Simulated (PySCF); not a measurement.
**C$_{2}$H$_{7}$F$_{3}$GeSi (SMILES FC(F)(F)[CH2][GeH2][SiH3]): density, localisation and related maps**

```yaml
atoms:
  - { symbol: F, position_ang: [-0.8735, 1.4621, 0.8100] }
  - { symbol: C, position_ang: [-1.6601, 0.6098, 0.1184] }
  - { symbol: F, position_ang: [-1.5793, 1.0104, -1.1664] }
  - { symbol: F, position_ang: [-2.9190, 0.8658, 0.5117] }
  - { symbol: C, position_ang: [-1.2209, -0.8001, 0.2841] }
  - { symbol: Ge, position_ang: [0.5807, -0.9147, -0.5797] }
  - { symbol: Si, position_ang: [2.1599, 0.6486, 0.1974] }
  - { symbol: H, position_ang: [-1.9495, -1.4490, -0.1985] }
  - { symbol: H, position_ang: [-1.2001, -1.0309, 1.3475] }
  - { symbol: H, position_ang: [0.9261, -2.3734, -0.3567] }
  - { symbol: H, position_ang: [0.2580, -0.8978, -2.0538] }
  - { symbol: H, position_ang: [2.0149, 0.8013, 1.6443] }
  - { symbol: H, position_ang: [1.9642, 1.9296, -0.4755] }
  - { symbol: H, position_ang: [3.4979, 0.1377, -0.1053] }
```

Geometry: GFN2-xTB.

The calculation used PBE0/def2-SVPD, SCF density, gas phase in PySCF 2.14.0.

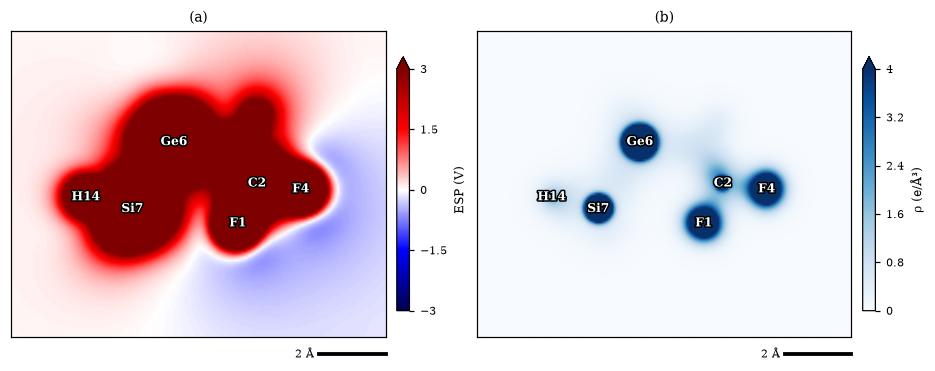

Figure 1. (a) electrostatic potential; (b) total electron density on the plane of atoms Ge6, Si7 and H14.

### Read the bonding off the picture.

- Atoms in the plane: F, C, Ge, Si and H.
- C–F (1.34 Å): ρ is about 2.4 e/Å³ halfway.
- Si–Ge (2.35 Å): ρ is about 0.63 e/Å³ halfway.
- Si–H (1.46 Å): ρ is about 0.79 e/Å³ halfway.
- In this plane, outside the dense part of the molecule, the potential is most negative (−0.7 V) near F4.

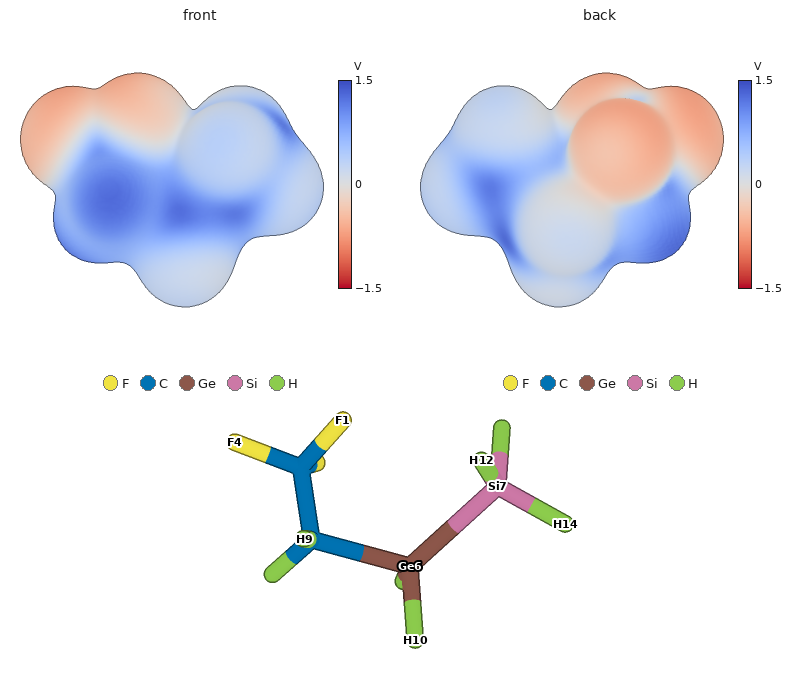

Figure 2. The molecular electrostatic potential painted on the density surface at 0.002 e/bohr³, seen from the front and from behind; red is negative and blue positive. The bare structure is drawn below in the same view.

### Where is the surface potential most negative and most positive?

The most negative region (about −0.7 V, or −16 kcal/mol for a unit charge) lies over F3 and F4, the most positive (about +1.3 V, or +30 kcal/mol for a unit charge) over Ge6, H8 and H9.

### What dipole moment does the calculation give?

Its dipole moment is 2.00 D.

Timing: the TDDFT PBE0/def2-SVPD run behind this (14 atoms in its input) needed 68 s of wall time on one thread of Intel Xeon Platinum 8259CL, with a peak memory of 1 GiB. The host was shared with other jobs.
